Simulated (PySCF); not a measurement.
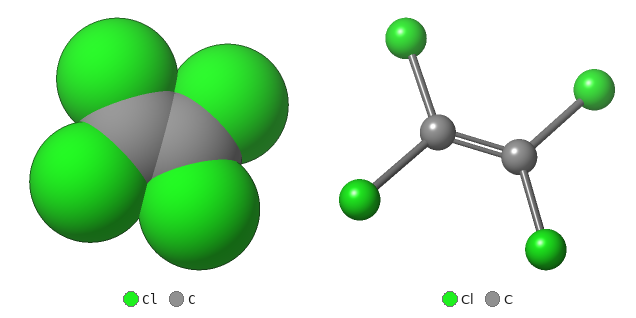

Two views of one molecule.

Geometry: a frame of a GFN2-xTB molecular-dynamics simulation, not a minimum.

Question: Which formula does it have?

Answer: C2Cl4, 6 atoms: 2 carbon and 4 chlorine.

Question: Name some functional groups or characteristic bonds that it holds.

Answer: Among them: alkene, C–Cl bond.

Question: How many bonds of each kind are drawn?

Answer: 4 C–Cl, 1 C–C.

Question: What is its SMILES?

Answer: ClC(Cl)=C(Cl)Cl

Cost: the PBE0/pcSseg-1 NMR shielding run behind this (6 atoms in its input) took 27 s on one thread (processor not recorded).
